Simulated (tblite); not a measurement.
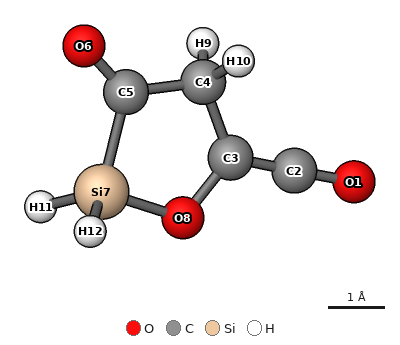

Starting structure of C$_{4}$H$_{4}$O$_{3}$Si. A ball-and-stick model, seen at a tilt.

Computed with tblite 0.8.0, GFN2-xTB geometry optimisation, gas phase.

```xyz
12

O     3.4883   -0.5959   -0.1873
C     2.3096   -0.4403   -0.1572
C     1.0368   -0.2639   -0.0915
C     0.3526    0.9880    0.4430
C    -1.1344    0.7716    0.3290
O    -2.0444    1.5216    0.6367
Si   -1.3987   -0.9050   -0.4511
O     0.2356   -1.2948   -0.5812
H     0.6478    1.8607   -0.1252
H     0.5991    1.1218    1.5121
H    -2.0179   -0.8719   -1.8022
H    -2.0731   -1.8925    0.4487
```

> Predict the outcome.

The energy falls by 0.239 eV in 31 geometry steps. The largest move after the best rigid fit is that of O6, 0.15 Å. Largest moves by element: O 0.15 Å, Si 0.08 Å, C 0.05 Å, H 0.03 Å. Among the contacts that change: C5–Si7 1.868 → 1.925 Å, Si7–O8 1.685 → 1.638 Å, Si7–H12 1.497 → 1.455 Å, Si7–H11 1.487 → 1.455 Å. Bond angles that change, for instance: O6–C5–Si7 123.5° → 130.6°, C4–C5–O6 129.0° → 122.4°, C3–O8–Si7 111.0° → 116.8°.

The structure at the end:

```xyz
12

O     3.4808   -0.4706   -0.1352
C     2.3125   -0.4385   -0.1471
C     1.0188   -0.3025   -0.1147
C     0.3630    0.9428    0.4349
C    -1.1475    0.7620    0.3150
O    -1.9282    1.6031    0.6771
Si   -1.4457   -0.9682   -0.4754
O     0.1586   -1.2836   -0.5788
H     0.6566    1.8378   -0.1193
H     0.6165    1.1089    1.4850
H    -2.0143   -0.8846   -1.8118
H    -2.0699   -1.9072    0.4439
```

The end point in the same view:

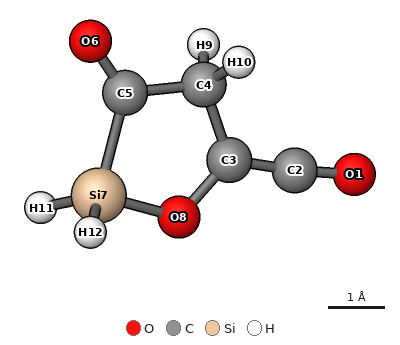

Timing: the GFN2-xTB geometry optimisation behind this (12 atoms in its input) took 0.61 s on one thread of Intel Xeon at 2.5 GHz, with a peak memory of 0.18 GiB. The host was shared with other jobs, which can slow a run.
